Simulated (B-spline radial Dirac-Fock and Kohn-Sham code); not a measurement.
Livermorium (Z = 116). The calculation used a Dirac–Hartree–Slater potential of the neutral atom, no hole, surface-current nucleus (a B-spline radial code).

Before looking at the plot, say what to expect. Its caption: L3-subshell internal conversion coefficients against transition energy, at the marked points and joined by straight lines (also across edges).

E1 goes from 0.838 at 37.6 keV to 1.25 × 10⁻⁵ at 2000 keV; E2 goes from 3120 at 37.6 keV to 3.16 × 10⁻⁵ at 2000 keV; E3 goes from 103000 at 37.6 keV to 7.37 × 10⁻⁵ at 2000 keV; E4 goes from 1.05 × 10⁶ at 37.6 keV to 1.66 × 10⁻⁴ at 2000 keV.

Here it is:

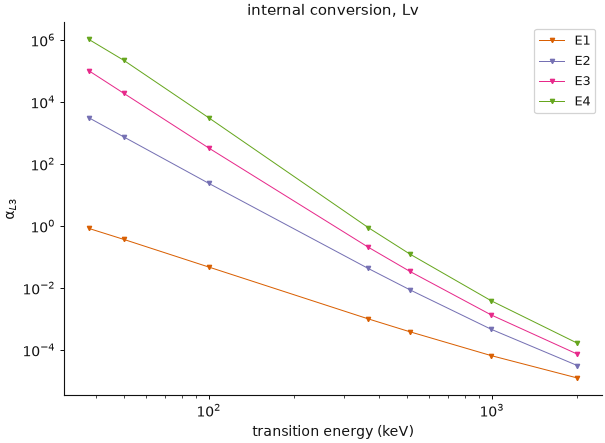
